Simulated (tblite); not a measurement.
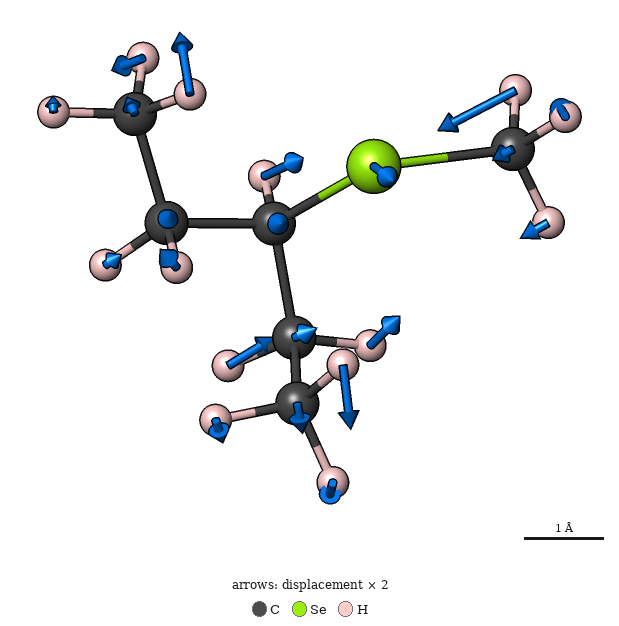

This is a relaxation of C₆H₁₄Se. The starting structure is drawn; blue arrows show the displacements, magnified 2 times. The two geometries are superimposed by the best rigid fit.

The picture is a ball-and-stick view, seen face on.

Computed with GFN2-xTB geometry optimisation, gas phase in tblite. 

**Which element moves most?**

Hydrogen: up to 0.58 Å, against 0.41 Å for selenium.

**What did the optimiser do to the structure, and how much energy did it gain?**

The largest move after the best rigid fit is that of an H atom, 0.58 Å. By element the largest moves are H 0.58 Å, Se 0.41 Å, C 0.26 Å. Some distances before and after: C–Se 1.902 → 2.002 Å, C–H 1.139 → 1.093 Å, C–H 1.117 → 1.093 Å, C–Se 1.936 → 1.952 Å. Among the angles between lasting bonds that change: C–Se–C 113.8° → 98.2°, Se–C–H 113.3° → 104.2°, C–C–C 105.7° → 113.3°. After 93 geometry steps the energy has fallen by 15.9 kcal/mol.

Time and hardware: the GFN2-xTB geometry optimisation behind this (21 atoms in its input) took 1.1 s on one thread of Arm Neoverse N1, with a peak memory of 0.18 GiB. The host was shared with other jobs.
